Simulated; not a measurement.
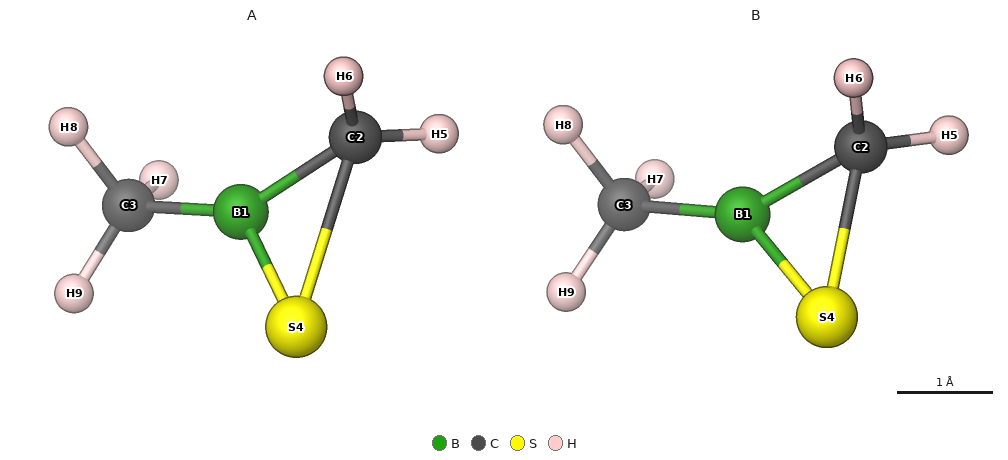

Two geometries of C$_{2}$H$_{5}$BS, drawn at one scale. One is the start of a relaxation, the other its converged end. The picture is a ball-and-stick view, seen at a tilt.

Level of theory: RKS PBE-D4/def2-SVP. (force threshold 0.03 eV/Å; at most 250 steps)

**Which one is relaxed?**

Structure B is the relaxed one. S4 moves most after the best rigid fit: 0.34 Å. By element the largest moves are S 0.34 Å, H 0.16 Å, C 0.11 Å, B 0.04 Å. Some distances before and after: C2–S4 2.129 → 1.896 Å, B1–S4 1.631 → 1.769 Å, B1–C3 1.464 → 1.553 Å, C2–H5 1.060 → 1.106 Å. Bond angles that change, for instance: C2–B1–S4 84.6° → 69.4°, C3–B1–S4 131.1° → 143.8°, B1–C2–S4 49.7° → 60.8°. The energy falls by 0.915 eV in 6 geometry steps. The largest force component goes from 4.3 to 0.0061 eV/Å. The run took 15 s on 2 threads of Intel Xeon Platinum 8259CL @ 2.50GHz, with other jobs on the host.
